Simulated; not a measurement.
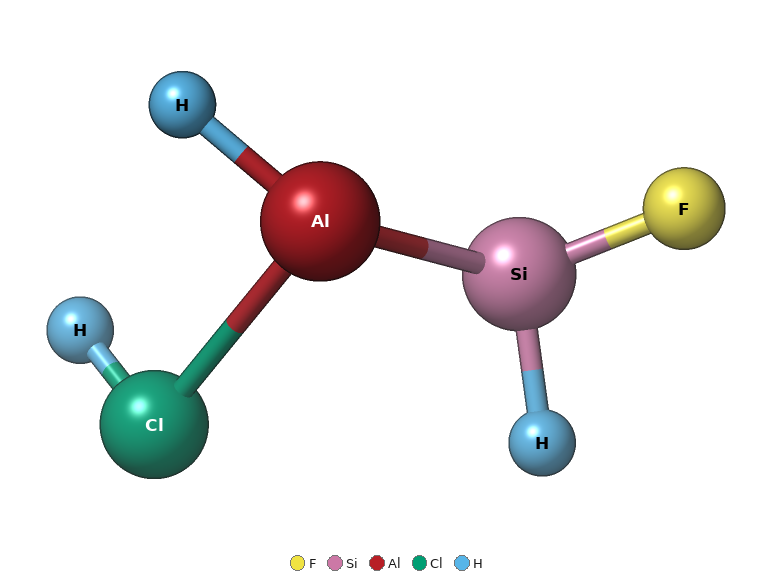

Every bond is drawn as one stick, whatever its order.

The computed structure is the end point of a PBE0-D4/def2-TZVP optimisation. No frequency run is at hand to confirm it as a minimum.

What does the picture show?

The molecule is AlClFH3Si. This geometry has C1 symmetry. Coordination: 1 Si trigonal pyramidal; 1 Al trigonal pyramidal; 1 Cl bent.

The parts below concern this one geometry. Atoms keep their numbers from picture to picture.

## Dipole moment

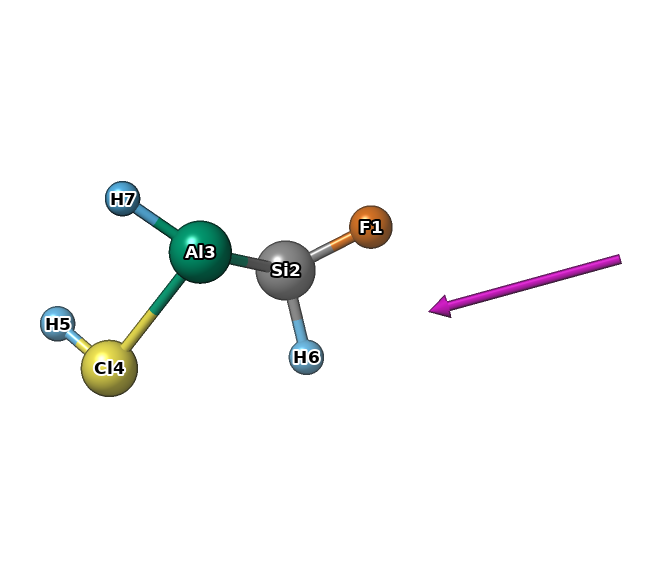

The arrow beside the molecule shows the direction of the dipole moment, from the negative to the positive end (its length means nothing). No frequency run is at hand to confirm it as a minimum. Method: RKS PBE0-D4/def2-TZVP.

> How large is the dipole moment?

4.02 D; it points from the side of F1 to the side of H5 (the outermost atoms at the two ends).

## Electronic properties

No frequency run is at hand to confirm it as a minimum. Method: RKS PBE0-D4/def2-TZVPP.

Predict the main results.

- HOMO energy (Kohn–Sham orbital): −5.43 eV
- LUMO energy (Kohn–Sham orbital): −2.13 eV
- HOMO–LUMO gap: 3.30 eV
- dispersion correction: −13.8 kJ/mol

## Charges

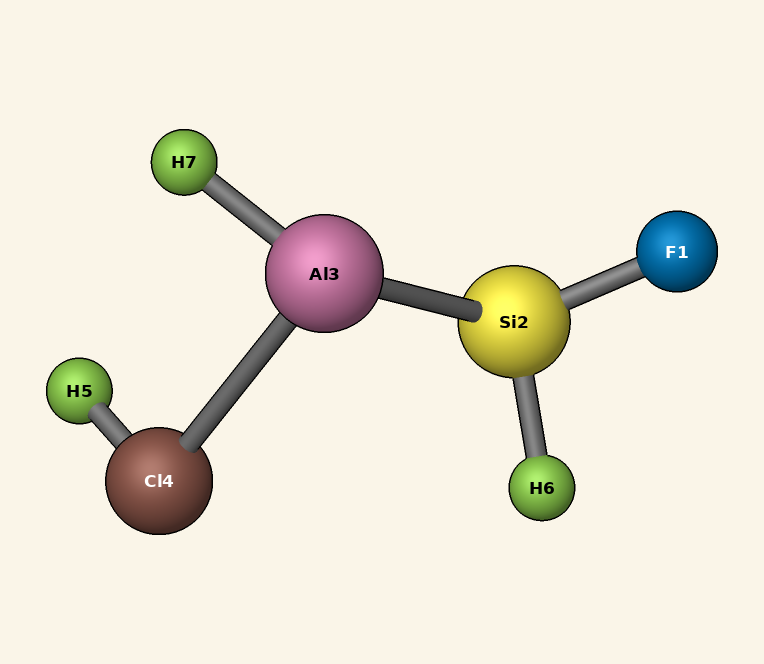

The questions are on Mulliken charges. No frequency run is at hand to confirm it as a minimum. Method: RKS PBE0-D4/def2-TZVP.

List the Mulliken charges.

| atom | value (e) |
| --- | --- |
| F1 | −0.31 |
| Si2 | 0.18 |
| Al3 | 0.11 |
| Cl4 | −0.13 |
| H5 | 0.28 |
| H6 | −0.04 |
| H7 | −0.09 |

Mulliken values depend strongly on the basis set and can even reverse the polarity of a bond.

Wall time of the runs with 7 atoms in the input: PBE0-D4/def2-TZVPP, 3.6 s; PBE0-D4/def2-TZVP, 48 s. They ran on 2 threads of Arm Neoverse V1. Launch command: `dft run in.yaml --threads 2 --pin off --events-out ev --progress --plain --max-ram 4352MiB`. This isn't a like-for-like benchmark. The hosts were shared with other jobs. The program was a development build.
